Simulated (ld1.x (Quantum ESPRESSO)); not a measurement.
**A PAW potential for beryllium, from input to tests**

Task: generate the file, and judge it by its errors in other configurations, its logarithmic derivatives, its ghosts and its cutoff.

Method: ld1.x (Quantum ESPRESSO) 7.5, PBEsol, scalar-relativistic.

## Step 1: The design

Typed settings, in words:

| Property | Result |
| --- | --- |
| element | beryllium (Be, Z = 4) |
| type | PAW |
| frozen core | none |
| valence charge | 4 |
| reference configuration | 1s2 2s2 2p0 |
| partial waves | 1s (bound): rcut 0.65, rcutus 0.75 bohr; 2s (bound): rcut 0.65, rcutus 0.75 bohr; 2p (bound, empty): rcut 2.05, rcutus 2.85 bohr; 2p channel at 0.25 Ry: rcut 2.05, rcutus 2.85 bohr; 3d channel at 0.05 Ry: rcut 1.95, rcutus 2.70 bohr |
| local potential | all-electron potential smoothed inside 1.45 bohr (lloc = -1) |
| core correction | not asked for |
| augmentation charge | BESSEL, radius 0.75 bohr |

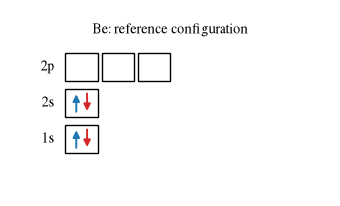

The outer shells as boxes. The arrows follow Hund's rule for the drawing; the calculation itself is spin-unpolarised.

The nodes and maxima of the atom's own shells, from an earlier all-electron run, set the scale for the radii.

All-electron outer shells of the reference configuration (PBEsol, scalar-relativistic, ld1.x):

```csv
shell,level (eV),outermost node (bohr),outermost maximum (bohr)
1s,-105.45,–,0.27
2s,-5.54,0.60,2.04
2p,-1.97,–,2.31
```

## Step 2: The generation run

Input file Be.in:

```
 &input
   title='Be', zed=4., rel=1, dft='PBESOL', iswitch=3,
   config='[He] 2s2 2p0 3d-2',
   nld=3, rlderiv=3.10, eminld=-10.0, emaxld=5.0, deld=0.04
 /
 &inputp
   pseudotype=3, lpaw=.true., tm=.true., lloc=-1, rcloc=1.45,
   nlcc=.false.,
   which_augfun='BESSEL', rmatch_augfun=0.75,
   file_pseudopw='Be.UPF', file_wfcaegen='ae.wfc', file_wfcncgen='nc.wfc', file_beta='beta', file_chi='chi', file_wfcusgen='us.wfc'
 /
5
1S  1  0   2.00   0.00  0.65  0.75  0.0
2S  2  0   2.00   0.00  0.65  0.75  0.0
2P  2  1   0.00   0.00  2.05  2.85  0.0
2P  2  1   0.00   0.25  2.05  2.85  0.0
3D  3  2  -2.00   0.05  1.95  2.70  0.0
 &test
   configts(1)='1s2 2s2 2p0'
 /
```

Started as:

```sh
$ ld1.x < Be.in > Be.out
```

What the program wrote to Be.out (without the banner and most projector matrices):

```text
     Program LD1 v.7.5

     !!!!!!!!!!!!!!!!!!! WARNING !!!!!!!!!!!!!!!!!!!!!!!
     Message from routine ld1_readin:
     US requires at least two energies per channel 3D
     !!!!!!!!!!!!!!!!!!!!!!!!!!!!!!!!!!!!!!!!!!!!!!!!!!!
     --------------------------- All-electron run ----------------------------

     Be
     scalar relativistic calculation

     atomic number is  4.00
     dft =PBESOL   lsd =0 sic =0 latt =0  beta=0.20 tr2=1.0E-14
     Exchange-correlation= PBESOL
                           (   1   4  10   8   0   0   0)
     mesh =1041 r(mesh) = 100.85720 a.u. xmin = -7.00 dx = 0.01250
     1 Ry =  13.60569312 eV, c = 137.03599908

     n l     nl                  e(Ry)          e(Ha)          e(eV)
     1 0     1S 1( 2.00)        -7.7507        -3.8754      -105.4541
     2 0     2S 1( 2.00)        -0.4074        -0.2037        -5.5432
     2 1     2P 1( 0.00)        -0.1447        -0.0723        -1.9683

     final scf error:  1.3E-15 reached in  21 iterations

     Etot =     -29.070470 Ry,     -14.535235 Ha,    -395.523897 eV

     Ekin =      28.910303 Ry,      14.455152 Ha,     393.344715 eV
     Encl =     -67.039560 Ry,     -33.519780 Ha,    -912.119683 eV
     Eh   =      14.283620 Ry,       7.141810 Ha,     194.338551 eV
     Exc  =      -5.224833 Ry,      -2.612417 Ha,     -71.087479 eV

     normalization and overlap integrals

     s(1S/1S) =  1.000000  <r> =   0.4221  <r2> =    0.2430  r(max) =   0.2661
     s(2S/2S) =  1.000000  <r> =   2.6150  <r2> =    8.2082  r(max) =   2.0415
     s(2P/2P) =  1.000000  <r> =   3.2244  <r2> =   13.2688  r(max) =   2.3134

     ------------------------ End of All-electron run ------------------------

     --------------------- Generating PAW atomic setup --------------------

      Generating local potential from pseudized AE potential:
      Matching radius rcloc =   1.4500

      Local pseudo, rcloc= 1.439 Estimated cut-off energy=    11.22 Ry

      Computing core charge for PAW:
      Integrated core pseudo-charge :   0.00
      Wfc-us  1S rcutus= 0.751  Estimated cut-off energy=    89.28 Ry
      Wfc-us  2S rcutus= 0.751  Estimated cut-off energy=   188.13 Ry
      Wfc-us  2P rcutus= 2.826  Estimated cut-off energy=     9.55 Ry
      Wfc-us  2P rcutus= 2.826  Estimated cut-off energy=    11.19 Ry
      Wfc-us  3D rcutus= 2.688  Estimated cut-off energy=    14.15 Ry

     Required augmentation: BESSEL   radius:    0.750000
     Suggested rho cutoff for augmentation: 176.02 Ry

     Estimated PAW energy =  -29.070473 Ryd

     The PAW screened D coefficients
    -9.97871    -1.84121     0.00000     0.00000     0.00000
    -1.84121    -0.64694     0.00000     0.00000     0.00000
     0.00000     0.00000    -0.04428    -0.03212     0.00000
     0.00000     0.00000    -0.03212    -0.01860     0.00000
     0.00000     0.00000     0.00000     0.00000    -0.00074

     The PAW descreened D coefficients (US)
    -9.32980    -1.89217     0.00000     0.00000     0.00000
    -1.89217    -0.69661     0.00000     0.00000     0.00000
     0.00000     0.00000     0.34636     0.35326     0.00000
     0.00000     0.00000     0.35326     0.35297     0.00000
     0.00000     0.00000     0.00000     0.00000    -0.03229

     ------------------- End of pseudopotential generation -------------------

     [... the all-electron block is printed once more ...]


     Computing logarithmic derivative in   3.10333

       Warning: n=1, l=0 expected 0 nodes, found 1
       Setting wfc to zero for this iteration
       (This warning will only be printed once per wavefunction)

     Computing logarithmic derivative in   3.10333
     Computing the partial wave expansion
     R is outside the sphere for l=    0 j= 0.00
     R is outside the sphere for l=    0 j= 0.00
     R is outside the sphere for l=    1 j= 0.00
     R is outside the sphere for l=    1 j= 0.00
     R is outside the sphere for l=    2 j= 0.00

     ---------------------- Testing the pseudopotential ----------------------

     Be
     scalar relativistic calculation

     atomic number is  4.00   valence charge is  4.00
     dft = SLA  PW   PSX  PSC   lsd =0 sic =0 latt =0  beta=0.20 tr2=1.0E-14
     mesh =1041 r(mesh) = 100.85720 xmin = -7.00 dx = 0.01250

     n l     nl             e AE (Ry)        e PS (Ry)    De AE-PS (Ry)
     1 0     1S   1( 2.00)       -7.75073       -7.75064       -0.00009
     2 0     2S   1( 2.00)       -0.40742       -0.40742       -0.00000
     2 1     2P   1( 0.00)       -0.14467       -0.14467        0.00000

     eps = 6.0E-17  iter =  6

     Etot =     -29.070470 Ry,     -14.535235 Ha,    -395.523897 eV
     Etotps =   -29.070470 Ry,     -14.535235 Ha,    -395.523893 eV

     Ekin =      28.911088 Ry,      14.455544 Ha,     393.355396 eV
     Encl =     -67.040479 Ry,     -33.520240 Ha,    -912.132187 eV
     Ehrt =      14.283828 Ry,       7.141914 Ha,     194.341382 eV
     Ecxc =      -5.224907 Ry,      -2.612454 Ha,     -71.088484 eV

     ---------------------- End of pseudopotential test ----------------------
```

It took 0.97 s on 1 thread of Neoverse-V2, shared host. (Generation and the later configuration tests together.)

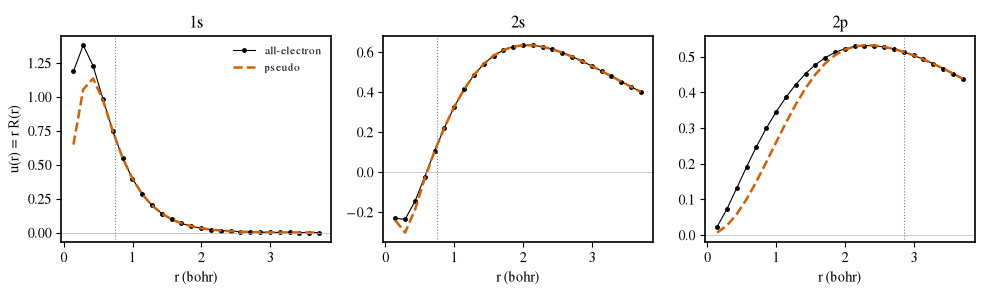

Bound waves of the atom and their pseudo partners (1s, 2s, 2p), with the matching radii dotted. The curves join 26 sampled radii.

## Step 3: Testing the new file in other configurations

Input file Be.test.in:

```
 &input
   title='Be', zed=4., rel=1, dft='PBESOL', iswitch=2,
   config='[He] 2s2 2p0 3d-2'
 /
 &test
   file_pseudo='Be.UPF', nconf=8,
   configts(1)='1s2 2s2 2p0',
   configts(2)='1s2 2s1 2p0',
   configts(3)='1s2 2s0 2p0',
   configts(4)='1s2 2s1.5 2p0',
   configts(5)='1s2 2s0 2p1',
   configts(6)='1s1 2s2 2p0',
   configts(7)='1s2 2s1 2p1',
   configts(8)='1s2 2s0 2p2'
 /
```

Started as:

```sh
$ ld1.x < Be.test.in > Be.test.out
```

Be.test.out, the pseudopotential blocks, each with the warnings that came before it:

```text
     Warning: n=1, l=0 expected 0 nodes, found 1
     ---------------------- Testing the pseudopotential ----------------------

     Be
     scalar relativistic calculation

     atomic number is  4.00   valence charge is  4.00
     dft =SLA  PW   PSX  PSC   lsd =0 sic =0 latt =0  beta=0.20 tr2=1.0E-14
     mesh =1041 r(mesh) = 100.85720 xmin = -7.00 dx = 0.01250

     n l     nl             e AE (Ry)        e PS (Ry)    De AE-PS (Ry)
     1 0     1S   1( 2.00)       -7.75073       -7.75064       -0.00009
     2 0     2S   1( 2.00)       -0.40742       -0.40742       -0.00000
     2 1     2P   1( 0.00)       -0.14467       -0.14467        0.00000

     eps = 6.8E-16  iter =  6

     Etot =     -29.070470 Ry,     -14.535235 Ha,    -395.523897 eV
     Etotps =   -29.070470 Ry,     -14.535235 Ha,    -395.523892 eV

     Ekin =      28.911088 Ry,      14.455544 Ha,     393.355396 eV
     Encl =     -67.040479 Ry,     -33.520240 Ha,    -912.132187 eV
     Ehrt =      14.283828 Ry,       7.141914 Ha,     194.341382 eV
     Ecxc =      -5.224907 Ry,      -2.612454 Ha,     -71.088484 eV

     ---------------------- End of pseudopotential test ----------------------

     ---------------------- Testing the pseudopotential ----------------------

     Be
     [...]
     n l     nl             e AE (Ry)        e PS (Ry)    De AE-PS (Ry)
     1 0     1S   1( 2.00)       -8.59722       -8.59721       -0.00001
     2 0     2S   1( 1.00)       -0.99787       -0.99787       -0.00001
     2 1     2P   1( 0.00)       -0.70944       -0.70989        0.00044

     eps = 2.2E-15  iter =  6

     Etot =     -28.375343 Ry,     -14.187671 Ha,    -386.066204 eV
     Etotps =   -28.375343 Ry,     -14.187672 Ha,    -386.066213 eV
     dEtot_ae =       0.695128 Ry
     dEtot_ps =       0.695127 Ry,   Delta E=       0.000001 Ry

     [...]
     ---------------------- End of pseudopotential test ----------------------

     ---------------------- Testing the pseudopotential ----------------------

     Be
     [...]
     n l     nl             e AE (Ry)        e PS (Ry)    De AE-PS (Ry)
     1 0     1S   1( 2.00)       -9.65710       -9.65719        0.00009
     2 0     2S   1( 0.00)       -1.52086       -1.52088        0.00002
     2 1     2P   1( 0.00)       -1.25823       -1.25569       -0.00253

     eps = 9.3E-15  iter =  7

     Etot =     -27.072517 Ry,     -13.536259 Ha,    -368.340363 eV
     Etotps =   -27.072512 Ry,     -13.536256 Ha,    -368.340292 eV
     dEtot_ae =       1.997953 Ry
     dEtot_ps =       1.997958 Ry,   Delta E=      -0.000005 Ry

     [...]
     ---------------------- End of pseudopotential test ----------------------

     ---------------------- Testing the pseudopotential ----------------------

     Be
     [...]
     n l     nl             e AE (Ry)        e PS (Ry)    De AE-PS (Ry)
     1 0     1S   1( 2.00)       -8.14391       -8.14386       -0.00006
     2 0     2S   1( 1.50)       -0.69132       -0.69132       -0.00001
     2 1     2P   1( 0.00)       -0.41076       -0.41098        0.00022

     eps = 9.7E-15  iter =  6

     Etot =     -28.796960 Ry,     -14.398480 Ha,    -391.802605 eV
     Etotps =   -28.796961 Ry,     -14.398480 Ha,    -391.802609 eV
     dEtot_ae =       0.273510 Ry
     dEtot_ps =       0.273509 Ry,   Delta E=       0.000001 Ry

     [...]
     ---------------------- End of pseudopotential test ----------------------

     ---------------------- Testing the pseudopotential ----------------------

     Be
     [...]
     n l     nl             e AE (Ry)        e PS (Ry)    De AE-PS (Ry)
     1 0     1S   1( 2.00)       -8.63860       -8.64349        0.00489
     2 0     2S   1( 0.00)       -1.00310       -1.00238       -0.00072
     2 1     2P   1( 1.00)       -0.71740       -0.71832        0.00092

     eps = 4.3E-15  iter =  9

     Etot =     -28.088202 Ry,     -14.044101 Ha,    -382.159458 eV
     Etotps =   -28.089491 Ry,     -14.044746 Ha,    -382.177000 eV
     dEtot_ae =       0.982268 Ry
     dEtot_ps =       0.980979 Ry,   Delta E=       0.001290 Ry

     [...]
     ---------------------- End of pseudopotential test ----------------------

     ---------------------- Testing the pseudopotential ----------------------

     Be
     [...]
     n l     nl             e AE (Ry)        e PS (Ry)    De AE-PS (Ry)
     1 0     1S   1( 1.00)      -11.04260      -11.04506        0.00245
     2 0     2S   1( 2.00)       -1.31584       -1.31590        0.00005
     2 1     2P   1( 0.00)       -1.02508       -1.05754        0.03247  !

     eps = 2.7E-15  iter = 12

     Etot =     -19.709055 Ry,      -9.854528 Ha,    -268.155354 eV
     Etotps =   -19.707314 Ry,      -9.853657 Ha,    -268.131663 eV
     dEtot_ae =       9.361415 Ry
     dEtot_ps =       9.363156 Ry,   Delta E=      -0.001741 Ry

     [...]
     ---------------------- End of pseudopotential test ----------------------

     ---------------------- Testing the pseudopotential ----------------------

     Be
     [...]
     n l     nl             e AE (Ry)        e PS (Ry)    De AE-PS (Ry)
     1 0     1S   1( 2.00)       -7.85583       -7.85608        0.00025
     2 0     2S   1( 1.00)       -0.44872       -0.44795       -0.00077
     2 1     2P   1( 1.00)       -0.18343       -0.18367        0.00025

     eps = 7.1E-15  iter = 13

     Etot =     -28.806316 Ry,     -14.403158 Ha,    -391.929901 eV
     Etotps =   -28.806865 Ry,     -14.403433 Ha,    -391.937370 eV
     dEtot_ae =       0.264154 Ry
     dEtot_ps =       0.263605 Ry,   Delta E=       0.000549 Ry

     [...]
     ---------------------- End of pseudopotential test ----------------------

     ---------------------- Testing the pseudopotential ----------------------

     Be
     [...]
     n l     nl             e AE (Ry)        e PS (Ry)    De AE-PS (Ry)
     1 0     1S   1( 2.00)       -7.94643       -7.95137        0.00494
     2 0     2S   1( 0.00)       -0.48015       -0.47951       -0.00064
     2 1     2P   1( 2.00)       -0.21388       -0.21379       -0.00009

     eps = 5.9E-15  iter = 18

     Etot =     -28.540426 Ry,     -14.270213 Ha,    -388.312281 eV
     Etotps =   -28.541982 Ry,     -14.270991 Ha,    -388.333455 eV
     dEtot_ae =       0.530044 Ry
     dEtot_ps =       0.528487 Ry,   Delta E=       0.001557 Ry

     [...]
     ---------------------- End of pseudopotential test ----------------------
```

Energies count from the reference configuration 1s2 2s2 2p0; the error is all-electron less pseudo.

| valence configuration | charge | ΔE all-electron (eV) | error AE − PS (meV) |
| --- | --- | --- | --- |
| 1s2 2s1 2p0 | +1 | 9.458 | 0.0 |
| 1s2 2s0 2p0 | +2 | 27.184 | -0.1 |
| 1s2 2s1.5 2p0 | +0.5 | 3.721 | 0.0 |
| 1s2 2s0 2p1 | +1 | 13.364 | +18 |
| 1s1 2s2 2p0 | +1 | 127.369 | -24 |
| 1s2 2s1 2p1 | 0 | 3.594 | +7.5 |
| 1s2 2s0 2p2 | 0 | 7.212 | +21 |

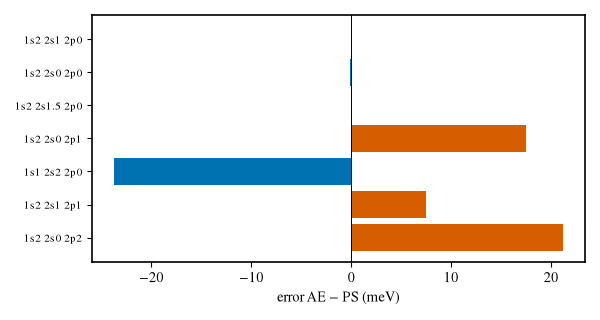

Error of the potential in each test configuration.

## Step 4: Scattering by logarithmic derivatives

Taken from the files of the generation run. The phase is arctan(r·u′/u) with u = r·R, unwrapped, with energies in Ry. A pole is an energy at which the radial function vanishes at the test radius. The pseudo phase is shifted by a multiple of π to meet the all-electron one at the reference energy. Levels narrower than the energy grid can be missing from the poles. Left out: d, where the overlap operator is not positive , so their phases aren't trusted. The last column is the largest difference on the grid between −1 and +1 Ry.

| channel | radius (bohr) | reference (Ry) | poles AE | poles PS | window around the reference with phases within 0.05 rad (Ry) | largest difference near zero (rad) |
| --- | --- | --- | --- | --- | --- | --- |
| s | 3.10 | -0.41 | 0.17, 4.33 | 0.17, 4.33 | the whole range | 0.000 |
| p | 3.10 | -0.14 | 0.44, 3.82 | 0.44, 2.69 | below 1.4 | 0.001 |

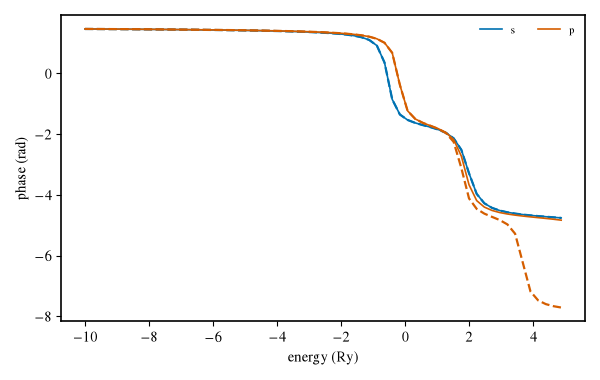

Phases by channel: all-electron solid, pseudo dashed.

## Step 5: Plane-wave convergence, by spherical Bessel functions

A separate test, outside the generator: the pseudo-atom's Hamiltonian at the reference potential is diagonalised in spherical Bessel functions j_l(qr) that vanish at 20 bohr, with q² up to the cutoff.

No cutoffs are read. The overlap operator is not positive in d (lowest eigenvalue -20.167), so the test is not defined there. The ghost test is not conclusive.

## Step 6: Results

| quantity | value |
| --- | --- |
| cutoffs | not determined |
| bound ghosts | not determined |
| largest test error (AE − PS) | -24 meV, for 1s1 2s2 2p0 |
| largest phase difference near zero energy, channels read | 0.001 rad |
| lowest eigenvalue of the overlap (Bessel basis) | -20.167 (d) |

What this shows: The overlap operator is not positive definite in d, so a plane-wave run would break down once the basis is large enough. The worst unpolarised test, 1s1 2s2 2p0, is off by 24 meV on 127.4 eV; by total energies transferability rates as good. No cutoffs are read. Ghosts could not be judged. Near zero energy the phases of the channels with partial waves that could be evaluated agree within 0.001 rad. All of this concerns the isolated atom, not yet a solid.
